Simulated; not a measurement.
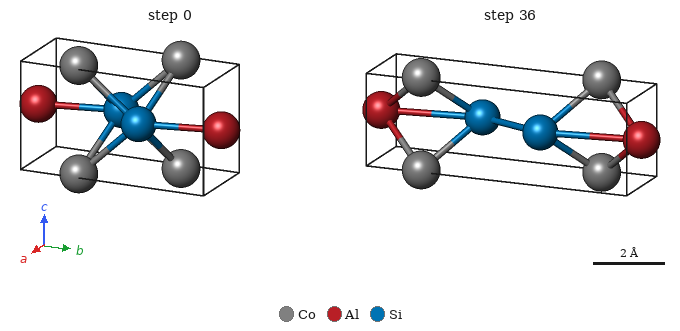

The structure of a crystal of AlCo₂Si₂ (a generated structure, set up in Cmmm) before (left) and after (right) a relaxation, at one scale.

Style: ball-and-stick. Shown: the cell of the calculation, slightly off an axis.

All numbers below come from an electronic-structure code, DFT, PAW plane waves, PBEsol.

Input file:
```yaml
crystal:
  lattice:
    - [3.162952, 0.0, 0.0]
    - [1.581476, -5.982238, 0.0]
    - [0.0, 0.0, -3.13607]
  atoms:
    - { symbol: Co, position: [0.14491, 0.71018, 0.0] }
    - { symbol: Co, position: [0.85509, 0.28982, 0.0] }
    - { symbol: Al, position: [0.5, 0.0, 0.5] }
    - { symbol: Si, position: [0.2937, 0.4126, 0.5] }
    - { symbol: Si, position: [0.7063, 0.5874, 0.5] }
  symmetry: { tolerance: 0.0003 }
kpoints:
  mp_grid: { grid: [6, 6, 6], shift: [0, 0, 0] }
magnetization:
  spin_polarized: false
scf:
  occupations: { method: fermi_dirac }
  algorithm: density_mixing
hamiltonian:
  pseudopotentials: { kind: paw }
  xc: pbesol
basis:
  ecutwfc: 420
output:
  forces: true
  stress: true
  eigenvalues: true
relax:
  max_steps: 40
  cell: {}
  f_tol: 0.005
  max_displacement: 0.3
```

Run as
```bash
dft run input.yaml --threads 1 --pin off --max-ram 2560MiB --backend cpu --events-out ev --progress --plain --runs-dir out
```

Q: Describe what moved and what it gained.

A: The largest moves relative to the cell, 0.74 Å, are those of Co1 and Co2. Co2 goes along [1 −2 0]. By element the largest moves are Co 0.74 Å, Si 0.37 Å. Al stays in place. Cell: a 3.163 → 2.657 Å (−16.0 %), b 6.188 → 8.309 Å (+34.3 %), c 3.136 → 2.677 Å (−14.6 %), γ 75.2° → 80.8°. Volume −1.7 %. Some distances before and after: Co1–Si4 2.372 → 3.793 Å, Si4–Si5 1.896 → 2.542 Å, Al3–Si4 2.468 → 3.018 Å, Al3–Al3 3.163 → 2.657 Å. Bonds break: Co1–Si4 (2.37 → 3.79 Å), Co2–Si5 (2.37 → 3.79 Å). Bond angles that change, for instance: Si4–Si5–Si4 113.1° → 63.0°, Co1–Si5–Co1 143.5° → 107.5°, Si5–Co1–Si5 143.5° → 107.5°. The space group stays Cmmm (No. 65). After 30 accepted moves (36 points after the start) the energy has fallen by 1100 meV per atom. Largest force component: 9.9 eV/Å at the start, 0.00041 eV/Å at the end. Pressure: 30.32 GPa at the start and 0.00 GPa at the end. The line search rejected the trial steps at points 5, 26, 30 of the run. At 3 points the geometry stayed and the basis and grid were re-selected for the new cell (energy shift of 40.4 meV per atom at most each time).

The run behind this (5 atoms in its input) took 3.5 min (wall time) on one thread of Arm Neoverse V2. The host was shared with other jobs. The program was a development build.
